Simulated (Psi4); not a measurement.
Run report: SiH, frequency calculation (part 1 of 3)

System: SiH, multiplicity 2.
Method: B3LYP/pcseg-1, UKS (Psi4 1.11).

The geometry was optimised with B3LYP/pcseg-1.

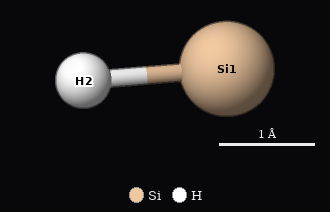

**Figure 1.** The structure (ball-and-stick view, seen at a tilt; atoms are numbered from 1 in the order of the input).

### Input file (run.py)
```python
import psi4

psi4.set_memory('1600 MB')
psi4.set_num_threads(1)
psi4.core.set_output_file('psi4.out', False)

m = psi4.geometry("""
0 2
Si    -0.052846     0.007704     0.044880
H     -0.007904    -0.030303     1.584861
""")

psi4.set_options({
    'basis': 'pcseg-1',
    'reference': 'uks',
    't': 298.15,
    'rotational_symmetry_number': 1,
})

energy_value, wavefunction = psi4.frequency('b3lyp', molecule=m, return_wfn=True)
print('E =', round(energy_value, 9))
print('wavenumbers / cm^-1:', wavefunction.frequencies().np.round(1))
for k in ('ZPVE', 'ENTHALPY', 'GIBBS FREE ENERGY'):
    print(f'{k}: {psi4.variable(k):.8f} Eh')
```

Run on 1 thread of Intel Xeon @ 2.50GHz (Skylake/Cascade Lake), 12 GiB of memory available, shared host.

Launched with:
```bash
python run.py
```

### Log
```
Psi4 1.11 release

gradient() will perform analytic gradient computation.

   => Loading Basis Set <=

    Name: PCSEG-1
    Role: ORBITAL
    Keyword: BASIS

         ---------------------------------------------------------
                                   SCF
                              UKS Reference
                        1 Threads,   1525 MiB Core
         ---------------------------------------------------------

  ==> Geometry <==

    Molecular point group: c2v
    Full point group: C_inf_v

    Geometry (in Bohr), charge = 0, multiplicity = 2:

       Center              X                  Y                   Z               Mass
    ------------   -----------------  -----------------  -----------------  -----------------
         SI           0.000000000000     0.000000000000    -0.101262061121    27.976926534650
         H            0.000000000000     0.000000000000     2.811005039700     1.007825032230

  Running in c2v symmetry.

  Rotational constants: A = ************  B =      7.29653  C =      7.29653 [cm^-1]
  Rotational constants: A = ************  B = 218744.41044  C = 218744.41044 [MHz]
  Nuclear repulsion =    4.807251366488001

  Charge       = 0
  Multiplicity = 2
  Electrons    = 15
  Nalpha       = 8
  Nbeta        = 7

  ==> Algorithm <==

  SCF Algorithm Type is DF.
  DIIS enabled.
  MOM disabled.
  Fractional occupation disabled.
  Guess Type is SAD.
  Energy threshold   = 1.00e-08
  Density threshold  = 1.00e-08
  Integral threshold = 1.00e-12

  ==> Primary Basis <==

  Basis Set: PCSEG-1
    Blend: PCSEG-1
    Number of shells: 11
    Number of basis functions: 23
    Number of Cartesian functions: 24
    Spherical Harmonics?: true
    Max angular momentum: 2

  ==> DFT Potential <==

   => LibXC <=

    Version 7.1.2

   => Composite Functional: B3LYP <=

    B3LYP Hyb-GGA Exchange-Correlation Functional

    Deriv               =              1
    GGA                 =           TRUE
    Meta                =          FALSE

    Exchange Hybrid     =           TRUE
    MP2 Hybrid          =          FALSE

   => Exchange Functionals <=

    0.0800   Slater exchange
    0.7200         Becke 88

   => Exact (HF) Exchange <=

    0.2000               HF

   => Correlation Functionals <=

    0.1900   Vosko, Wilk & Nusair (VWN5_RPA)
    0.8100   Lee, Yang & Parr

   => LibXC Density Thresholds  <==

    XC_HYB_GGA_XC_B3LYP:  1.00E-15

   => Molecular Quadrature <=

    Radial Scheme          =       TREUTLER
    Pruning Scheme         =           NONE
    Nuclear Scheme         =       TREUTLER

    Blocking Scheme        =         OCTREE
    BS radius alpha        =              1
    Pruning alpha          =              1
    Radial Points          =             75
    Spherical Points       =            302
    Total Points           =          43454
    Total Blocks           =            394
    Max Points             =            256
    Max Functions          =             23
    Weights Tolerance      =       1.00E-15

   => Loading Basis Set <=

    Name: (PCSEG-1 AUX)
    Role: JKFIT
    Keyword: DF_BASIS_SCF

  ==> Integral Setup <==

  DFHelper Memory: AOs need 0.001 GiB; user supplied 1.090 GiB.
  SCF_SUBTYPE=INCORE selected. In-core MEM_DF algorithm will be used.
  Using in-core AOs.

  ==> MemDFJK: Density-Fitted J/K Matrices <==

    J tasked:                   Yes
    K tasked:                   Yes
    wK tasked:                   No
    Memory [MiB]:              1116
    Algorithm:                 Core
    Schwarz Cutoff:           1E-12
    Mask sparsity (%):       0.0000
    Fitting Condition:        1E-10

   => Auxiliary Basis Set <=

  Basis Set: (PCSEG-1 AUX)
    Blend: DEF2-UNIVERSAL-JKFIT
    Number of shells: 44
    Number of basis functions: 146
    Number of Cartesian functions: 175
    Spherical Harmonics?: true
    Max angular momentum: 4

  Cached 100.0% of DFT collocation blocks in 0.027 [GiB].

  Minimum eigenvalue in the overlap matrix is 4.5710080798E-02.
  Reciprocal condition number of the overlap matrix is 1.4761278100E-02.
    Using symmetric orthogonalization.

  ==> Pre-Iterations <==

  SCF Guess: Superposition of Atomic Densities via on-the-fly atomic UHF (no occupation information).

   -------------------------
    Irrep   Nso     Nmo
   -------------------------
     A1        12      12
     A2         1       1
     B1         5       5
     B2         5       5
   -------------------------
    Total      23      23
   -------------------------

  ==> Iterations <==

                           Total Energy        Delta E     RMS |[F,P]|

   @DF-UKS iter SAD:  -289.62401309817909   -2.89624e+02   0.00000e+00
   @DF-UKS iter   1:  -289.97944945530196   -3.55436e-01   8.84011e-03 DIIS/ADIIS
   @DF-UKS iter   2:  -289.99327500186723   -1.38255e-02   3.43691e-03 DIIS/ADIIS
   @DF-UKS iter   3:  -289.99558195937527   -2.30696e-03   2.87345e-04 DIIS/ADIIS
   @DF-UKS iter   4:  -289.99559841559608   -1.64562e-05   4.68605e-05 DIIS
   @DF-UKS iter   5:  -289.99559900905848   -5.93462e-07   7.48908e-06 DIIS
   @DF-UKS iter   6:  -289.99559902375682   -1.46983e-08   3.69760e-06 DIIS
   @DF-UKS iter   7:  -289.99559902711928   -3.36246e-09   4.89918e-07 DIIS
   @DF-UKS iter   8:  -289.99559902723462   -1.15335e-10   1.13691e-07 DIIS
   @DF-UKS iter   9:  -289.99559902724229   -7.67386e-12   2.32504e-08 DIIS
   @DF-UKS iter  10:  -289.99559902724246   -1.70530e-13   2.15085e-09 DIIS
  Energy and wave function converged.

  ==> Post-Iterations <==

   Electrons on quadrature grid:
      Nalpha   =    7.9999999819 ; deviation = -1.811e-08
      Nbeta    =    6.9999999813 ; deviation = -1.869e-08
      Ntotal   =   14.9999999632 ; deviation = -3.680e-08

   @Spin Contamination Metric:   2.739092514E-03
   @S^2 Expected:                7.500000000E-01
   @S^2 Observed:                7.527390925E-01
   @S   Expected:                5.000000000E-01
   @S   Observed:                5.000000000E-01

    Orbital Energies [Eh]
    ---------------------

    Alpha Occupied:

       1A1   -66.136102     2A1    -5.304638     1B1    -3.670822
       1B2    -3.667197     3A1    -3.660985     4A1    -0.489280
       5A1    -0.281602     2B2    -0.191934

    Alpha Virtual:

       2B1    -0.127327     6A1     0.040370     7A1     0.148061
       3B2     0.175911     3B1     0.184281     8A1     0.192112
       9A1     0.472351     4B2     0.556556     1A2     0.561091
       4B1     0.564030    10A1     0.565985    11A1     0.820729
       5B1     1.891927     5B2     1.893961    12A1     2.372625

    Beta Occupied:

       1A1   -66.132694     2A1    -5.301109     1B1    -3.668988
       3A1    -3.659016     1B2    -3.655330     4A1    -0.465365
       5A1    -0.269848

    Beta Virtual:

       2B1    -0.117623     2B2    -0.087631     6A1     0.048860
       7A1     0.154595     3B1     0.187274     8A1     0.199222
       3B2     0.206091     9A1     0.477771     4B1     0.567112
       4B2     0.595725     1A2     0.605013    10A1     0.605794
      11A1     0.830581     5B1     1.890163     5B2     1.896585
      12A1     2.373572

    Final Occupation by Irrep:
             A1    A2    B1    B2
    DOCC [     5,    0,    1,    1 ]
    SOCC [     0,    0,    0,    1 ]
    NA   [     5,    0,    1,    2 ]
    NB   [     5,    0,    1,    1 ]

  @DF-UKS Final Energy:  -289.99559902724246

   => Energetics <=

    Nuclear Repulsion Energy =              4.8072513664880008
    One-Electron Energy =                -410.8725282768019724
    Two-Electron Energy =                 133.1518960532658866
    DFT Exchange-Correlation Energy =     -17.0822181701943592
    Empirical Dispersion Energy =           0.0000000000000000
    VV10 Nonlocal Energy =                  0.0000000000000000
    Total Energy =                       -289.9955990272424629

  UHF NO Occupations:
  HONO-2 :    4 A1 1.9999426
  HONO-1 :    5 A1 1.9986870
  HONO-0 :    2 B2 1.0000000
  LUNO+0 :    6 A1 0.0013130
  LUNO+1 :    7 A1 0.0000574
  LUNO+2 :    8 A1 0.0000000
  LUNO+3 :    3 B2 0.0000000

Computation Completed

Properties will be evaluated at   0.000000,   0.000000,   0.000000 [a0]

Properties computed using the SCF density matrix

 Multipole Moments:

 ------------------------------------------------------------------------------------
     Multipole            Electronic (a.u.)      Nuclear  (a.u.)        Total (a.u.)
 ------------------------------------------------------------------------------------

 L = 1.  Multiply by 2.5417464519 to convert [e a0] to [Debye]
 Dipole X            :          0.0000000            0.0000000            0.0000000
 Dipole Y            :          0.0000000            0.0000000            0.0000000
 Dipole Z            :         -1.3064979            1.3933362            0.0868382
 Magnitude           :                                                    0.0868382

 ------------------------------------------------------------------------------------

	total time  =          3 seconds =       0.05 minutes

         ------------------------------------------------------------
                                   SCF GRAD
         ------------------------------------------------------------

  ==> Geometry <==

    Molecular point group: c2v
    Full point group: C_inf_v

    Geometry (in Bohr), charge = 0, multiplicity = 2:

       Center              X                  Y                   Z               Mass
    ------------   -----------------  -----------------  -----------------  -----------------
         SI           0.000000000000     0.000000000000    -0.101262061121    27.976926534650
         H            0.000000000000     0.000000000000     2.811005039700     1.007825032230

  Nuclear repulsion =    4.807251366488001

  ==> Basis Set <==

  Basis Set: PCSEG-1
    Blend: PCSEG-1
    Number of shells: 11
    Number of basis functions: 23
    Number of Cartesian functions: 24
    Spherical Harmonics?: true
    Max angular momentum: 2

  ==> DFJKGrad: Density-Fitted SCF Gradients <==

    Gradient:                    1
    J tasked:                  Yes
    K tasked:                  Yes
    wK tasked:                  No
    Integrals threads:           1
    Memory [MiB]:             1144
    Schwarz Cutoff:          1E-12
    Fitting Condition:       1E-10

   => Auxiliary Basis Set <=

  Basis Set: (PCSEG-1 AUX)
    Blend: DEF2-UNIVERSAL-JKFIT
    Number of shells: 44
    Number of basis functions: 146
    Number of Cartesian functions: 175
    Spherical Harmonics?: true
    Max angular momentum: 4

   => Molecular Quadrature <=

    Radial Scheme          =       TREUTLER
    Pruning Scheme         =           NONE
    Nuclear Scheme         =       TREUTLER

    Blocking Scheme        =         OCTREE
    BS radius alpha        =              1
    Pruning alpha          =              1
    Radial Points          =             75
    Spherical Points       =            302
    Total Points           =          43454
    Total Blocks           =            394
    Max Points             =            256
    Max Functions          =             23
    Weights Tolerance      =       1.00E-15

  -Total Gradient:
     Atom            X                  Y                   Z
    ------   -----------------  -----------------  -----------------
       1        0.000000000000     0.000000000000    -0.000117461715
       2        0.000000000000     0.000000000000     0.000118529481

	total time  =          0 seconds =       0.00 minutes

    Psi4 run time: 0:00:03.66

    -----------------------------------------------------------------------
                               Psi4 1.11 release

    h
    h
    h

    -----------------------------------------------------------------------

    Memory:     1.5 GiB
    Threads:    1
                ecpint, einsums, f̶o̶r̶t̶e̶, gauxc, gcp, g̶d̶m̶a̶, geometric, g̶p̶u̶_̶d̶f̶c̶c̶,
                i̶n̶t̶e̶g̶r̶a̶t̶o̶r̶x̶x̶, i̶p̶i̶, libefp, m̶d̶i̶, m̶p̶2̶d̶, m̶r̶c̶c̶, ooo,
                o̶p̶e̶n̶f̶e̶r̶m̶i̶o̶n̶p̶s̶i̶4̶, pcmsolver, p̶s̶i̶4̶f̶o̶c̶k̶c̶i̶, p̶s̶i̶x̶a̶s̶,
                p̶y̶e̶i̶n̶s̶u̶m̶s̶, r̶e̶s̶p̶, s̶i̶m̶i̶n̶t̶, s̶n̶s̶m̶p̶2̶,
                v̶2̶r̶d̶m̶_̶c̶a̶s̶s̶c̶f̶

gradient() will perform analytic gradient computation.

  ==> Geometry <==

    Molecular point group: c2v
    Full point group: C_inf_v

    Geometry (in Bohr), charge = 0, multiplicity = 2:

       Center              X                  Y                   Z               Mass
    ------------   -----------------  -----------------  -----------------  -----------------
         SI           0.000000000000     0.000000000000    -0.101438330869    27.976926534650
         H            0.000000000000     0.000000000000     2.815898236058     1.007825032230

  Running in c2v symmetry.

  Rotational constants: A = ************  B =      7.27119  C =      7.27119 [cm^-1]
  Rotational constants: A = ************  B = 217984.84509  C = 217984.84509 [MHz]
  Nuclear repulsion =    4.798897788727823

  Charge       = 0
  Multiplicity = 2
  Electrons    = 15
  Nalpha       = 8
  Nbeta        = 7

   => Auxiliary Basis Set <=

  Basis Set: (PCSEG-1 AUX)
    Blend: DEF2-UNIVERSAL-JKFIT
    Number of shells: 44
    Number of basis functions: 146
    Number of Cartesian functions: 175
    Spherical Harmonics?: true
    Max angular momentum: 4

  Cached 100.0% of DFT collocation blocks in 0.027 [GiB].

  Minimum eigenvalue in the overlap matrix is 4.5870425037E-02.
  Reciprocal condition number of the overlap matrix is 1.4821756758E-02.
    Using symmetric orthogonalization.

  ==> Iterations <==

                           Total Energy        Delta E     RMS |[F,P]|

   @DF-UKS iter SAD:  -289.62352012966568   -2.89624e+02   0.00000e+00
   @DF-UKS iter   1:  -289.97949799593994   -3.55978e-01   8.82453e-03 DIIS/ADIIS
   @DF-UKS iter   2:  -289.99328150398816   -1.37835e-02   3.43003e-03 DIIS/ADIIS
   @DF-UKS iter   3:  -289.99557946936210   -2.29797e-03   2.87282e-04 DIIS/ADIIS
   @DF-UKS iter   4:  -289.99559592103776   -1.64517e-05   4.69989e-05 DIIS
   @DF-UKS iter   5:  -289.99559651651504   -5.95477e-07   7.67578e-06 DIIS
   @DF-UKS iter   6:  -289.99559653154762   -1.50326e-08   3.78806e-06 DIIS
   @DF-UKS iter   7:  -289.99559653507913   -3.53151e-09   4.78203e-07 DIIS
   @DF-UKS iter   8:  -289.99559653518907   -1.09935e-10   1.10830e-07 DIIS
   @DF-UKS iter   9:  -289.99559653519651   -7.44649e-12   2.34364e-08 DIIS
   @DF-UKS iter  10:  -289.99559653519674   -2.27374e-13   2.18330e-09 DIIS
  Energy and wave function converged.

  ==> Post-Iterations <==

   Electrons on quadrature grid:
      Nalpha   =    7.9999999808 ; deviation = -1.916e-08
      Nbeta    =    6.9999999802 ; deviation = -1.978e-08
      Ntotal   =   14.9999999611 ; deviation = -3.894e-08

   @Spin Contamination Metric:   2.738883726E-03
   @S^2 Expected:                7.500000000E-01
   @S^2 Observed:                7.527388837E-01
   @S   Expected:                5.000000000E-01
   @S   Observed:                5.000000000E-01
```

Timing: the Psi4 run behind this (2 atoms in its input) took 20 s of wall time on one thread of Intel Xeon Platinum 8259CL (Skylake/Cascade Lake). The machine was shared with other jobs.
